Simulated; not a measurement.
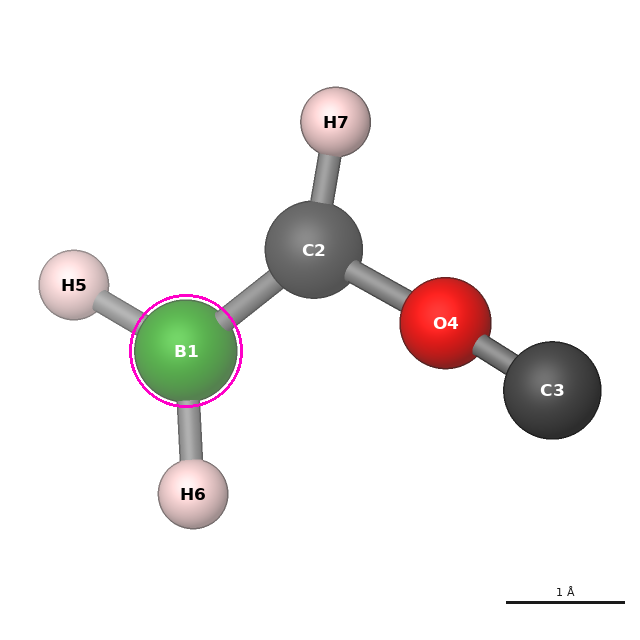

Orthographic view. Distant atoms are faded towards the background colour. The computed structure is the end point of a PBE-D4/def2-SVP optimisation. No frequency run is at hand to confirm it as a minimum.

Which atoms are bonded to the circled atom?

The circled atom is B1; it is bonded to C2, H5, H6.

Which atom is farthest from the viewer?

H5, 1.0 Å behind the mean position.

Which two atoms are farthest apart in space?

C3 and H5, 4.66 Å.

What is the shortest path along bonds from the circled atom to C3?

B1–C2–O4–C3, 3 bonds; through space the two are 3.51 Å apart.

Run time: the run behind this (7 atoms in its input) took 6.5 s (wall time) on 2 threads of Arm Neoverse V2. The host was shared with other jobs. The program was a development build.
